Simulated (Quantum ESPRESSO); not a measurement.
# E(θ) between the sublattices of FeI2, part 2 of 3

Wanted: bilinear and biquadratic couplings of FeI2 from constrained non-collinear runs.

Quantum ESPRESSO 7.5; LDA; plane waves with GBRV 1.5 LDA potentials, no spin-orbit coupling.

So far, largest spin moment in the atom's sphere (μB): step 2 (the collinear order that defines the sublattices) 3.37; step 3 (the parallel state in the same cell) 3.42.

The database entry behind the starting cell has ideal inner coordinates that were not refined, so it need not match the best structure at ambient conditions.

### 4. Angle 0°, no penalty

The two sets tilt by half the angle to either side of z. A collinear state is stationary and needs no penalty.

Contents of pw.in:

```
&CONTROL
  calculation = 'scf'
  prefix = 'pwscf'
  outdir = './tmp'
  pseudo_dir = './pseudo'
  disk_io = 'nowf'
/
&SYSTEM
  ibrav = 0
  nat = 6
  ntyp = 2
  ecutwfc = 34
  ecutrho = 238
  nbnd = 80
  occupations = 'smearing'
  smearing = 'fd'
  degauss = 0.00999582
  noncolin = .true.
  starting_magnetization(1) = 0.2106
  angle1(1) = 0
  angle2(1) = 0
  starting_magnetization(2) = 0
/
&ELECTRONS
  conv_thr = 6d-08
  electron_maxstep = 150
  mixing_beta = 0.3
/
ATOMIC_SPECIES
Fe     55.8450 fe_lda_v1.5.uspp.F.UPF
I     126.9045 i_lda_v1.uspp.F.UPF
CELL_PARAMETERS bohr
   7.6344935435    0.0000000000    0.0000000000
  -7.6344935435   13.2233307074    0.0000000000
   0.0000000000    0.0000000000   12.7556513412
ATOMIC_POSITIONS crystal
Fe      0.0000000000    0.0000000000    0.0000000000
Fe      0.0000000000    0.5000000000    0.0000000000
I       0.3333333333    0.3333333334    0.2500000000
I       0.3333333333    0.8333333333    0.2500000000
I       0.6666666667    0.1666666666    0.7500000000
I       0.6666666667    0.6666666666    0.7500000000
K_POINTS automatic
4 2 2 0 0 0
```

Run with:

```sh
$ OMP_NUM_THREADS=1 mpirun -n 4 pw.x -nk 2 -in pw.in > pw.out
```

The log of the run:

```text
[banner, memory and clock lines left out]
Program PWSCF v.7.5 starts

     Found identity + (  0.0000 -0.5000  0.0000) symmetry
     This is a supercell, fractional translations are disabled
     Message from routine setup:
     using ibrav=0 with symmetry is DISCOURAGED, use correct ibrav instead

     bravais-lattice index     =            0
     lattice parameter (alat)  =       7.6345  a.u.
     unit-cell volume          =    1287.7268 (a.u.)^3
     number of atoms/cell      =            6
     number of atomic types    =            2
     number of electrons       =        60.00
     number of Kohn-Sham states=           80
     kinetic-energy cutoff     =      34.0000  Ry
     charge density cutoff     =     238.0000  Ry
     scf convergence threshold =      6.0E-08
     mixing beta               =       0.3000
     number of iterations used =            8  plain     mixing
     Exchange-correlation= SLA  PZ   NOGX NOGC
                           (   1   1   0   0   0   0   0)
     Noncollinear calculation without spin-orbit

     [... lines left out ...]
     PseudoPot. # 1 for Fe read from file:
     fe_lda_v1.5.uspp.F.UPF
     Pseudo is Ultrasoft + core correction, Zval = 16.0

     PseudoPot. # 2 for I  read from file:
     i_lda_v1.uspp.F.UPF
     Pseudo is Ultrasoft + core correction, Zval =  7.0

     atomic species   valence    mass     pseudopotential
     Fe               16.00    55.84500     Fe( 1.00)
     I                 7.00   126.90450     I ( 1.00)

      4 Sym. Ops., with inversion, found

   Cartesian axes

     site n.     atom                  positions (alat units)
         1        Fe     tau(   1) = (   0.0000000   0.0000000   0.0000000  )
         2        Fe     tau(   2) = (  -0.5000000   0.8660254   0.0000000  )
         3        I      tau(   3) = (  -0.0000000   0.5773503   0.4176980  )
         4        I      tau(   4) = (  -0.5000000   1.4433757   0.4176980  )
         5        I      tau(   5) = (   0.5000000   0.2886751   1.2530941  )
         6        I      tau(   6) = (   0.0000000   1.1547005   1.2530941  )

     number of k points=    10  Fermi-Dirac smearing, width (Ry)=  0.0100

     Dense  grid:    79911 G-vectors     FFT dimensions: (  40,  75,  64)

     Smooth grid:    34491 G-vectors     FFT dimensions: (  30,  60,  48)

     Check: negative core charge=   -0.000007
     Generating pointlists ...
     new r_m :   0.2939 (alat units)  2.2442 (a.u.) for type    1
     new r_m :   0.2939 (alat units)  2.2442 (a.u.) for type    2

     Initial potential from superposition of free atoms

     starting charge      57.9996, renormalised to      60.0000

     atom number    1 relative position :    0.0000   0.0000   0.0000
     charge :    14.654107  (integrated on a sphere of radius 0.294)
     magnetization :          0.000000    0.000000    3.027589
     magnetization/charge:    0.000000    0.000000    0.206603
     polar coord.: r, theta, phi [deg] :     3.027589    0.000000  360.000000

     atom number    2 relative position :   -0.5000   0.8660   0.0000
     charge :    14.654165  (integrated on a sphere of radius 0.294)
     magnetization :          0.000000    0.000000    3.027598
     magnetization/charge:    0.000000    0.000000    0.206603
     polar coord.: r, theta, phi [deg] :     3.027598    0.000000  360.000000

     atom number    3 relative position :   -0.0000   0.5774   0.4177
     charge :     4.611636  (integrated on a sphere of radius 0.294)
     magnetization :          0.000000    0.000000    0.012386
     magnetization/charge:    0.000000    0.000000    0.002686
     polar coord.: r, theta, phi [deg] :     0.012386    0.000000  360.000000

     atom number    4 relative position :   -0.5000   1.4434   0.4177
     charge :     4.612730  (integrated on a sphere of radius 0.294)
     magnetization :          0.000000    0.000000    0.012394
     magnetization/charge:    0.000000    0.000000    0.002687
     polar coord.: r, theta, phi [deg] :     0.012394    0.000000  360.000000

     atom number    5 relative position :    0.5000   0.2887   1.2531
     charge :     4.612730  (integrated on a sphere of radius 0.294)
     magnetization :          0.000000    0.000000    0.012394
     magnetization/charge:    0.000000    0.000000    0.002687
     polar coord.: r, theta, phi [deg] :     0.012394    0.000000  360.000000

     atom number    6 relative position :    0.0000   1.1547   1.2531
     charge :     4.611636  (integrated on a sphere of radius 0.294)
     magnetization :          0.000000    0.000000    0.012386
     magnetization/charge:    0.000000    0.000000    0.002686
     polar coord.: r, theta, phi [deg] :     0.012386    0.000000  360.000000

     Starting wfcs are   84 randomized atomic wfcs

     Self-consistent Calculation

     iteration #  1     ecut=    34.00 Ry     beta= 0.30
     Davidson diagonalization with overlap
     ethr =  1.00E-02,  avg # of iterations =  3.4

     total energy              =    -758.58865954 Ry
     estimated scf accuracy    <       2.07317973 Ry

     total magnetization       =     0.00     0.00     4.92 Bohr mag/cell
     absolute magnetization    =     4.95 Bohr mag/cell

     [... further iterations left out ...]

     iteration # 17     ecut=    34.00 Ry     beta= 0.30
     Davidson diagonalization with overlap
     ethr =  1.98E-10,  avg # of iterations =  3.6

     atom number    1 relative position :    0.0000   0.0000   0.0000
     charge :    14.707751  (integrated on a sphere of radius 0.294)
     magnetization :          0.000000    0.000000    3.424138
     magnetization/charge:    0.000000    0.000000    0.232812
     polar coord.: r, theta, phi [deg] :     3.424138    0.000000  360.000000

     atom number    2 relative position :   -0.5000   0.8660   0.0000
     charge :    14.707801  (integrated on a sphere of radius 0.294)
     magnetization :          0.000000    0.000000    3.424142
     magnetization/charge:    0.000000    0.000000    0.232811
     polar coord.: r, theta, phi [deg] :     3.424142    0.000000  360.000000

     atom number    3 relative position :   -0.0000   0.5774   0.4177
     charge :     4.519752  (integrated on a sphere of radius 0.294)
     magnetization :          0.000000    0.000000    0.161534
     magnetization/charge:    0.000000    0.000000    0.035740
     polar coord.: r, theta, phi [deg] :     0.161534    0.000000  360.000000

     atom number    4 relative position :   -0.5000   1.4434   0.4177
     charge :     4.520852  (integrated on a sphere of radius 0.294)
     magnetization :          0.000000    0.000000    0.161572
     magnetization/charge:    0.000000    0.000000    0.035739
     polar coord.: r, theta, phi [deg] :     0.161572    0.000000  360.000000

     atom number    5 relative position :    0.5000   0.2887   1.2531
     charge :     4.520852  (integrated on a sphere of radius 0.294)
     magnetization :          0.000000    0.000000    0.161572
     magnetization/charge:    0.000000    0.000000    0.035739
     polar coord.: r, theta, phi [deg] :     0.161572    0.000000  360.000000

     atom number    6 relative position :    0.0000   1.1547   1.2531
     charge :     4.519752  (integrated on a sphere of radius 0.294)
     magnetization :          0.000000    0.000000    0.161534
     magnetization/charge:    0.000000    0.000000    0.035740
     polar coord.: r, theta, phi [deg] :     0.161534    0.000000  360.000000

     End of self-consistent calculation

     [... lines left out ...]
     the Fermi energy is     5.5413 ev

!    total energy              =    -759.35998543 Ry
     estimated scf accuracy    <       0.00000002 Ry
     smearing contrib. (-TS)   =      -0.03029588 Ry
     internal energy E=F+TS    =    -759.32968955 Ry

     The total energy is F=E-TS. E is the sum of the following terms:
     one-electron contribution =    -510.86276921 Ry
     hartree contribution      =     273.47730931 Ry
     xc contribution           =    -247.26407337 Ry
     ewald contribution        =    -274.68015627 Ry

     total magnetization       =    -0.00     0.00     7.94 Bohr mag/cell
     absolute magnetization    =     7.95 Bohr mag/cell

     convergence has been achieved in  17 iterations
```

The job ended after 77 s (4 MPI ranks of Arm Neoverse V1, shared host; peak memory 0.74 GiB; 5.2 min of CPU time).

Spin moment in the atom's sphere by atom:

```csv
atom,x (μB),y (μB),z (μB),size
Fe1,0.00,0.00,3.42,3.42
Fe2,0.00,0.00,3.42,3.42
I3,0.00,0.00,0.16,0.16
I4,0.00,0.00,0.16,0.16
I5,0.00,0.00,0.16,0.16
I6,0.00,0.00,0.16,0.16
```

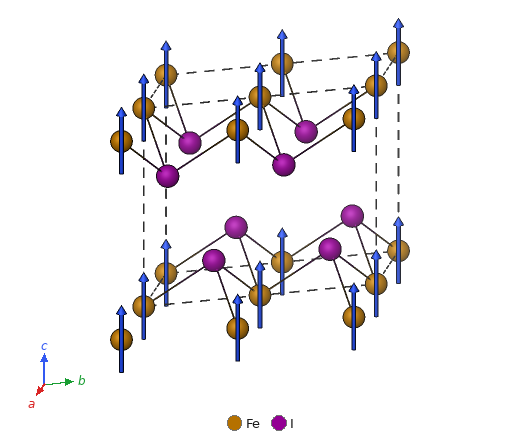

Spin moment in the atom's sphere as arrows, the longest 3.42 μB. Bonds to atoms that aren't drawn are left out. 2×1×1 cells are drawn. Some periodic images of atoms are drawn too.

Read from the output:

| Quantity | Value |
| --- | --- |
| smearing term TS | 0.4122 eV |
| magnetization | 0, 0, 7.938 μB |
| absolute magnetization | 7.953 μB |
| final state | ferromagnetic |

### 5. Angle 30°, lambda 0.5 Ry

A penalty pulls the polar angle of each moment to the typed one; its size and its azimuth are free.

Contents of pw.in:

```
&CONTROL
  calculation = 'scf'
  prefix = 'pwscf'
  outdir = './tmp'
  pseudo_dir = './pseudo'
  disk_io = 'nowf'
/
&SYSTEM
  ibrav = 0
  nat = 6
  ntyp = 4
  ecutwfc = 34
  ecutrho = 238
  nbnd = 80
  occupations = 'smearing'
  smearing = 'fd'
  degauss = 0.00999582
  noncolin = .true.
  starting_magnetization(1) = 0.2106
  angle1(1) = 15
  angle2(1) = 0
  starting_magnetization(2) = 0.2106
  angle1(2) = 15
  angle2(2) = 180
  starting_magnetization(3) = 0.0229
  angle1(3) = 3.576
  angle2(3) = 180
  starting_magnetization(4) = 0.0229
  angle1(4) = 3.576
  angle2(4) = 0
  constrained_magnetization = 'atomic direction'
  lambda = 0.5
/
&ELECTRONS
  conv_thr = 6d-08
  electron_maxstep = 150
  mixing_beta = 0.3
/
ATOMIC_SPECIES
Fe1    55.8450 fe_lda_v1.5.uspp.F.UPF
Fe2    55.8450 fe_lda_v1.5.uspp.F.UPF
I1    126.9045 i_lda_v1.uspp.F.UPF
I2    126.9045 i_lda_v1.uspp.F.UPF
CELL_PARAMETERS bohr
   7.6344935435    0.0000000000    0.0000000000
  -7.6344935435   13.2233307074    0.0000000000
   0.0000000000    0.0000000000   12.7556513412
ATOMIC_POSITIONS crystal
Fe1     0.0000000000    0.0000000000    0.0000000000
Fe2     0.0000000000    0.5000000000    0.0000000000
I1      0.3333333333    0.3333333334    0.2500000000
I2      0.3333333333    0.8333333333    0.2500000000
I2      0.6666666667    0.1666666666    0.7500000000
I1      0.6666666667    0.6666666666    0.7500000000
K_POINTS automatic
4 2 2 0 0 0
```

The log of the run:

```text
     [... lines left out ...]
Program PWSCF v.7.5 starts
     [... lines left out ...]
     number of atoms/cell      =            6
     [... lines left out ...]
     number of electrons       =        60.00
     number of Kohn-Sham states=           80
     kinetic-energy cutoff     =      34.0000  Ry
     charge density cutoff     =     238.0000  Ry
     scf convergence threshold =      6.0E-08
     [... lines left out ...]
     Noncollinear calculation without spin-orbit
     [... lines left out ...]
      2 Sym. Ops., with inversion, found
     [... lines left out ...]
     number of k points=    12  Fermi-Dirac smearing, width (Ry)=  0.0100
     [... lines left out ...]
     iteration # 22     ecut=    34.00 Ry     beta= 0.30
     [... lines left out ...]
     constraint energy (Ry) =      0.00000228
     atom number    1 relative position :    0.0000   0.0000   0.0000
     [... lines left out ...]
     magnetization :          0.868484   -0.000013    3.308349
     [... lines left out ...]
     atom number    2 relative position :   -0.5000   0.8660   0.0000
     [... lines left out ...]
     magnetization :         -0.868484   -0.000013    3.308354
     [... lines left out ...]
     atom number    3 relative position :   -0.0000   0.5774   0.4177
     [... lines left out ...]
     magnetization :         -0.010982   -0.000001    0.155376
     [... lines left out ...]
     atom number    4 relative position :   -0.5000   1.4434   0.4177
     [... lines left out ...]
     magnetization :          0.010984   -0.000001    0.155413
     [... lines left out ...]
     atom number    5 relative position :    0.5000   0.2887   1.2531
     [... lines left out ...]
     magnetization :          0.010984   -0.000001    0.155413
     [... lines left out ...]
     atom number    6 relative position :    0.0000   1.1547   1.2531
     [... lines left out ...]
     magnetization :         -0.010982   -0.000001    0.155376
     [... lines left out ...]
     the Fermi energy is     5.5473 ev
!    total energy              =    -759.35990199 Ry
     estimated scf accuracy    <       0.00000004 Ry
     smearing contrib. (-TS)   =      -0.03051054 Ry
     [... lines left out ...]
     total magnetization       =    -0.00    -0.00     7.67 Bohr mag/cell
     absolute magnetization    =     7.92 Bohr mag/cell
     [... lines left out ...]
     convergence has been achieved in  22 iterations
```

Wall time 2.1 min (4 MPI ranks); peak memory 0.78 GiB; 8.3 min of CPU time.

Spin moment in the atom's sphere by atom:

```csv
atom,x (μB),y (μB),z (μB),size
Fe1,0.87,0.00,3.31,3.42
Fe2,-0.87,0.00,3.31,3.42
I3,-0.01,0.00,0.16,0.16
I4,0.01,0.00,0.16,0.16
I5,0.01,0.00,0.16,0.16
I6,-0.01,0.00,0.16,0.16
```

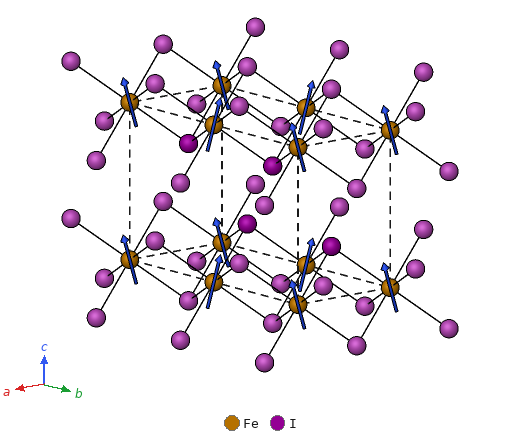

Spin moment in the atom's sphere as arrows, the longest 3.42 μB. Some periodic images of atoms are drawn too.

This step gave:

* smearing term TS: 0.4151 eV
* magnetization: 0, 0, 7.665 μB
* absolute magnetization: 7.916 μB
* penalty energy: 0.031 meV
* final state: non-collinear

### 6. Angle 60°, lambda 0.5 Ry

Edit pw.in of step 5 so:

```diff
@@ -19,12 +19,12 @@
   starting_magnetization(1) = 0.2106
-  angle1(1) = 15
+  angle1(1) = 30
   angle2(1) = 0
   starting_magnetization(2) = 0.2106
-  angle1(2) = 15
+  angle1(2) = 30
   angle2(2) = 180
-  starting_magnetization(3) = 0.0229
-  angle1(3) = 3.576
+  starting_magnetization(3) = 0.0202
+  angle1(3) = 8.13
   angle2(3) = 180
-  starting_magnetization(4) = 0.0229
-  angle1(4) = 3.576
+  starting_magnetization(4) = 0.0202
+  angle1(4) = 8.13
   angle2(4) = 0
```

The log of the run:

```text
     [... lines left out ...]
Program PWSCF v.7.5 starts
     [... lines left out ...]
     number of atoms/cell      =            6
     [... lines left out ...]
     number of electrons       =        60.00
     number of Kohn-Sham states=           80
     kinetic-energy cutoff     =      34.0000  Ry
     charge density cutoff     =     238.0000  Ry
     scf convergence threshold =      6.0E-08
     [... lines left out ...]
     Noncollinear calculation without spin-orbit
     [... lines left out ...]
      2 Sym. Ops., with inversion, found
     [... lines left out ...]
     number of k points=    12  Fermi-Dirac smearing, width (Ry)=  0.0100
     [... lines left out ...]
     iteration # 16     ecut=    34.00 Ry     beta= 0.30
     [... lines left out ...]
     constraint energy (Ry) =      0.00000262
     atom number    1 relative position :    0.0000   0.0000   0.0000
     [... lines left out ...]
     magnetization :          1.696925    0.000038    2.957990
     [... lines left out ...]
     atom number    2 relative position :   -0.5000   0.8660   0.0000
     [... lines left out ...]
     magnetization :         -1.696850   -0.000026    2.957843
     [... lines left out ...]
     atom number    3 relative position :   -0.0000   0.5774   0.4177
     [... lines left out ...]
     magnetization :         -0.020194   -0.000000    0.137312
     [... lines left out ...]
     atom number    4 relative position :   -0.5000   1.4434   0.4177
     [... lines left out ...]
     magnetization :          0.020215    0.000001    0.137342
     [... lines left out ...]
     atom number    5 relative position :    0.5000   0.2887   1.2531
     [... lines left out ...]
     magnetization :          0.020215    0.000001    0.137342
     [... lines left out ...]
     atom number    6 relative position :    0.0000   1.1547   1.2531
     [... lines left out ...]
     magnetization :         -0.020194   -0.000000    0.137312
     [... lines left out ...]
     the Fermi energy is     5.5637 ev
!    total energy              =    -759.35964339 Ry
     estimated scf accuracy    <       0.00000005 Ry
     smearing contrib. (-TS)   =      -0.03116267 Ry
     [... lines left out ...]
     total magnetization       =     0.00     0.00     6.84 Bohr mag/cell
     absolute magnetization    =     7.81 Bohr mag/cell
     [... lines left out ...]
     convergence has been achieved in  16 iterations
```

Elapsed: 98 s, on 4 MPI ranks; peak memory 0.78 GiB.

This step gave:

- smearing term TS: 0.4240 eV
- magnetization: 0, 0, 6.842 μB
- absolute magnetization: 7.808 μB
- penalty energy: 0.0356 meV
- final state: non-collinear
- largest moment: 3.410 μB

(Continued in part 3 of 3.)

[Logs and program files are shortened in this print: banners, set-up blocks, solver, clock and traceback lines can be left out without a mark of their own.]

[Logs are printed without paths, hosts, clocks, repeated set-up lines and the standing remarks that a program may print on its own settings, such as how far it seeks lower states.]

[Hosts, paths, dates, database ids (printed as entryN), source tags and the programs' standing remarks are cut or masked in the printed files.]

[Where a cell is said to come from a database of computed structures, the database is the Materials Project.]
